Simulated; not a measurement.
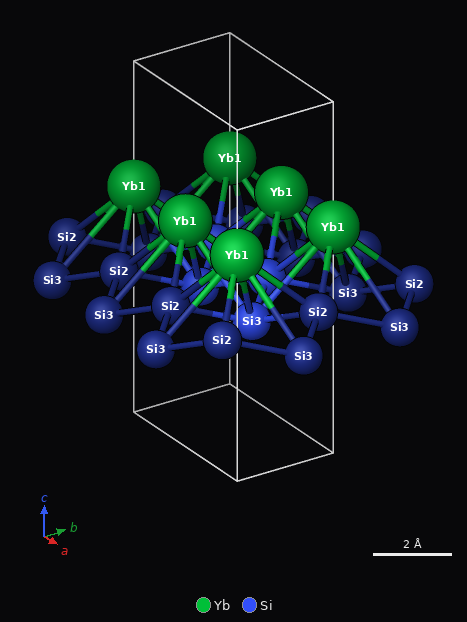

**Figure 1.** The structure as given in the input (ball-and-stick view of the 2 × 1 repeat of the cell, with the vacuum cut short, seen slightly off an axis; neighbours outside the cell are drawn fainter; atoms are numbered from 1 in the order of the input). Near neighbours in the crystal (not all of them lie inside the picture): Yb has 6 Si at 2.80 to 3.20 Å; Si has 3 Si at 2.30 Å and 3 Yb at 2.80 to 3.20 Å.

## YbSi$_{2}$: single-point calculation

YbSi$_{2}$ (slab, 3 atoms in the cell), computed with DFT PBE+D3(BJ), scalar-relativistic, plane waves, PAW, no spin polarisation.

Figures and captions count atoms from 1; the log counts them from 0 in places.

The program's output
```
Engine: dft, aarch64-unknown-linux-gnu
Pseudopotentials: kind: paw
Pseudopotential: Yb, paw, valence charge 24, recommended cutoff 420 eV (normal), Yb.paw
Pseudopotential: Si, paw, valence charge 4, recommended cutoff 420 eV (normal), Si.paw
Functional definition: PBE
  parameter kappa = 0.804
  parameter beta = 0.06672455060314922
  exchange = pbe_x(kappa = kappa, mu = beta*pi^2/3)
  correlation = pbe_c(beta = beta)
Crystal: 3 atoms, lattice volume = 385.100 Å³
Basis set: ecut = 420 eV, 7553 PW (Γ), exchange–correlation on 54×54×432 points (8 copies of the dense FFT grid, shifted against one another)
Bands: 20, of which v1, the nominal top of the filled ones, is band 16 counted from 1 (15 counted from 0)
Symmetry: 6 space group operations
Space group: P3m1 (ITA 156), of the structure as read, at distance tolerance 7.3e-5 Å
k-points: 7 of 36 (time reversal used)
Non-local potential: Yb, projectors of the file, l = 0: 3, l = 1: 2, l = 2: 2, l = 3: 3
Non-local potential: Si, projectors of the file, l = 0: 2, l = 1: 2, l = 2: 2
PAW form: soft (Blöchl's): semilocal exchange-correlation on the pseudo side does not see the compensation charge
PAW one-centre angular grid: Yb, 590 points (default); XC on 64 Gauss nodes
PAW one-centre angular grid: Si, 110 points (default); XC on 64 Gauss nodes
Initial density: superposition of atomic densities (neutral atoms: chi_scale 0, normalization atom), corrected by the library's trained network
Initial wavefunctions: pseudopotential atomic-orbital guess
Functional: x = pbe(κ = 0.804, μ = 0.2195149727645171), c = pbe(β = 0.06672455060314922)
SCF iter   1: F=—  HF=-15066.568413 eV  |F-HF|=—  |Δ(HF+E_count)|=         —  Δρ=2.71e-3  dr2=3.00e-2  ethr=1.77e-3  ⟨swp⟩=11.0  Hψ=1087  notcnv=0
preconditioner: auto → LDOS  [insulator: Δε(μ)=0.135 eV  Ē_g=4.130 eV  σ=0.100 eV  W_gap=0.66  n_scr=16 (ndim 8)  ℏωp=9.3 eV  f_vac=0.763  D(μ)=2.52/eV (n_scr^D=10)  ε∞_Penn≈6.0  β→1.0]
SCF iter   2: F=—  HF=-15066.636489 eV  |F-HF|=—  |Δ(HF+E_count)|=   6.81e-2  Δρ=1.93e-2  dr2=1.41e0  ethr=9.36e-5  ⟨swp⟩=4.0  Hψ=470  notcnv=0
SCF iter   3: F=—  HF=-15066.563126 eV  |F-HF|=—  |Δ(HF+E_count)|=   7.34e-2  Δρ=1.76e-3  dr2=2.83e-2  ethr=9.36e-5  ⟨swp⟩=3.0  Hψ=324  notcnv=0
SCF iter   4: F=—  HF=-15066.561364 eV  |F-HF|=—  |Δ(HF+E_count)|=   1.76e-3  Δρ=1.35e-3  dr2=6.85e-3  ethr=8.85e-5  ⟨swp⟩=2.0  Hψ=227  notcnv=0
SCF iter   5: F=—  HF=-15066.560796 eV  |F-HF|=—  |Δ(HF+E_count)|=   5.68e-4  Δρ=6.48e-4  dr2=1.94e-3  ethr=2.14e-5  ⟨swp⟩=1.7  Hψ=197  notcnv=0
SCF iter   6: F=—  HF=-15066.560772 eV  |F-HF|=—  |Δ(HF+E_count)|=   2.35e-5  Δρ=4.62e-4  dr2=1.09e-3  ethr=6.07e-6  ⟨swp⟩=1.3  Hψ=151  notcnv=0
SCF iter   7: F=—  HF=-15066.560737 eV  |F-HF|=—  |Δ(HF+E_count)|=   3.59e-5  Δρ=2.50e-4  dr2=2.97e-4  ethr=3.40e-6  ⟨swp⟩=1.3  Hψ=149  notcnv=0
SCF iter   8: F=—  HF=-15066.560739 eV  |F-HF|=—  |Δ(HF+E_count)|=   2.17e-6  Δρ=1.60e-5  dr2=1.59e-6  ethr=9.27e-7  ⟨swp⟩=2.6  Hψ=238  notcnv=0
SCF iter   9: F=—  HF=-15066.560813 eV  |F-HF|=—  |Δ(HF+E_count)|=   7.41e-5  Δρ=2.33e-5  dr2=2.03e-6  ethr=4.97e-9  ⟨swp⟩=3.1  Hψ=319  notcnv=0
SCF iter  10: F=—  HF=-15066.560813 eV  |F-HF|=—  |Δ(HF+E_count)|=   7.08e-8  Δρ=7.60e-6  dr2=2.40e-7  ethr=4.97e-9  ⟨swp⟩=2.0  Hψ=243  notcnv=0
SCF iter  11: F=—  HF=-15066.560813 eV  |F-HF|=—  |Δ(HF+E_count)|=   2.01e-8  Δρ=4.52e-6  dr2=1.10e-7  ethr=3.13e-10  ⟨swp⟩=10.6  Hψ=976  notcnv=0
SCF iter  12: F=-15066.560813 eV  HF=-15066.560813 eV  |F-HF|=3.09e-10  |Δ(HF+E_count)|=   1.71e-9  Δρ=1.42e-6  dr2=7.94e-9  ethr=3.13e-10  ⟨swp⟩=5.9  Hψ=620  notcnv=0
SCF 1 converged in 12 iterations: F = -15066.560813 eV  dr2 = 7.94e-9
  greatest PAW one-centre occupation: 0.997 electrons in one spin orbital (limit 2), on the Yb atom at site 0 (counted from 0), in its partial waves of l = 0
```

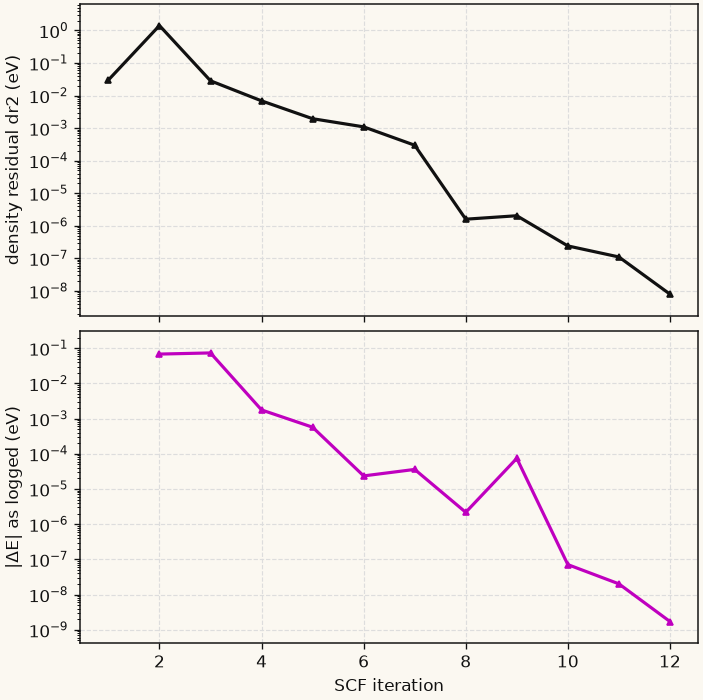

**Figure 2.** Convergence of the self-consistent field: density residual dr2 and size of the energy change against the SCF iteration. The residual comes down, with one marked jump up, by a factor of about 50, at step 2.

```
SCF converged after 12 iterations
Free energy (F): -15066.560813 eV
Harris-Foulkes:  -15066.560813 eV  (|F-HF|=3.09e-10)
Internal energy: -15066.546100 eV  (E = F + TS)
E sigma→0 (E₀):  -15066.553457 eV
Entropy (-TS):   -0.014713 eV (-4.904 meV/atom)
Fermi energy:    -4.212146 eV
--- Per-component energies (eV) ---
  E_band       = -434.936983
  E_kinetic    = 439.087561
  E_local      = -52426.092161  (includes V_loc(G=0)·N_el)
  E_nonlocal   = 599.719979
  E_hartree    = 25568.196554
  E_xc         = -274.926453
  E_vxc        = -298.411297  (∫ρ·V_xc dr)
  E_paw        = -8377.890344  (= ΣΔE_a)
  E_vpaw       = 114.371814  (= ΣTr[D̂ρ^β])
  E_aug_tail   = 0.000015  (compensation charges beyond the density's cutoff)
  E_ewald      = 19405.994578
  E_disp       = -0.635830  (pairwise vdW)
  E_smearing   = -0.014713  (= −TS)
  E_closure    = 0.000000  (closes the sum)
  Σ components = -15066.560813   (vs F -15066.560813, Δ=0.00e0)
--- Forces (eV/Å), atoms counted from 1 ---
  atom   1  Yb     0.00000000     0.00000000     1.18098953
  atom   2  Si    -0.00000000     0.00000000    -0.36367770
  atom   3  Si    -0.00000000    -0.00000000    -0.81733578
  max |Σ_I F_I| component: 2.40e-5 eV/Å
--- 2D stress c σ (N/m, compression-positive) ---
        0.906982       0.000000       0.000000
        0.000000       0.906982       0.000000
        0.000000       0.000000       0.000000
  P = ½ c Tr σ = 0.9070 N/m
--- Band table (eV; the first three rows and the last of 7) ---
  k-point 0: bands = ["-55.7820", "-28.3269", "-28.0423", "-28.0423", "-15.7860", "-8.9974", "-6.1396", "-6.1396", "-5.1146", "-4.7876", "-4.6717", "-4.6717", "-4.5790", "-4.5689", "-4.5677", "-4.5677", "-3.2740", "-2.8860", "-2.8860", "-2.6470"]
  k-point 1: bands = ["-55.7803", "-28.3176", "-28.0934", "-28.0542", "-15.4592", "-8.7138", "-7.8191", "-6.6053", "-4.9739", "-4.7401", "-4.6676", "-4.6668", "-4.6227", "-4.6119", "-4.5651", "-4.5154", "-3.7083", "-2.5610", "-2.0991", "-1.9913"]
  k-point 2: bands = ["-55.7770", "-28.2986", "-28.1937", "-28.0778", "-14.5314", "-10.4964", "-7.4143", "-7.2392", "-4.9752", "-4.7189", "-4.6611", "-4.6581", "-4.6371", "-4.6296", "-4.5784", "-4.5156", "-4.1510", "-3.1085", "-1.3858", "-0.8144"]
  k-point 6: bands = ["-55.7745", "-28.2831", "-28.1884", "-28.1773", "-12.6358", "-12.4857", "-9.3442", "-5.9023", "-5.2465", "-4.6909", "-4.6690", "-4.6502", "-4.6307", "-4.6265", "-4.6054", "-4.6001", "-2.9213", "-2.6023", "-1.8352", "-0.6102"]
```

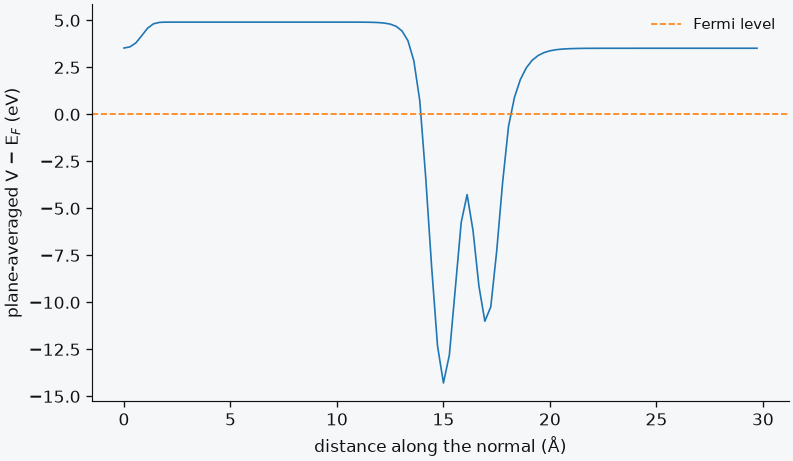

**Figure 3.** Plane average of the electrostatic potential energy of an electron across the cell, from the Fermi level. The vacuum level lies 3.52 eV above the Fermi level on the upper side and 4.91 eV on the lower.

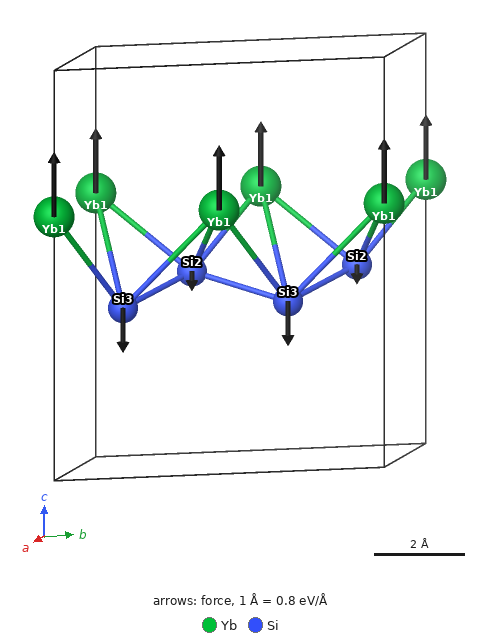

**Figure 4.** Forces on the atoms as black arrows (ball-and-stick view of the 1 × 2 repeat of the cell, with the vacuum cut short, seen slightly off an axis; atoms are numbered from 1 in the order of the input). The largest act on Yb1 (1.18 eV/Å); Si3 (0.82 eV/Å); Si2 (0.36 eV/Å). The geometry is not a stationary point of this energy.

This output came from the following input.

Input
```yaml
crystal:
  lattice:
    - [3.85, 0.0, 0.0]
    - [-1.925, 3.3341978046, 0.0]
    - [0.0, 0.0, 30.0]
  atoms:
    - { symbol: Yb, position: [0.0, 0.0, 0.5666666667] }
    - { symbol: Si, position: [0.3333333333, 0.6666666667, 0.51] }
    - { symbol: Si, position: [0.6666666667, 0.3333333333, 0.49] }
  periodic: [true, true, false]
basis:
  ecutwfc: 420
kpoints:
  mp_grid: { grid: [6, 6, 1] }
hamiltonian:
  xc: pbe
  dispersion: d3bj
scf:
  occupations: { method: gaussian, width: 0.1 }
output:
  forces: true
  stress: true
  eigenvalues: true
```

Command:
```bash
dft run input.yaml --threads 2 --pin off --max-ram 5632MiB --backend cpu --events-out ev --progress --plain --runs-dir out
```

Summary

```csv
quantity,value
outcome,converged
electrons treated,32
free energy,−15066.5608 eV
"work function, top face",3.52 eV
"work function, bottom face",4.91 eV
Fermi energy,−4.212 eV
gap on the k-point mesh,0.12 eV
work function (upper face),3.52 eV
largest force (length of the vector),1.181 eV/Å
hardware,"2 threads of Arm Neoverse V1, 24 GiB of memory available, shared host"
wall time,4.2 s (CPU time 8 s)
peak memory,0.5 GiB
```
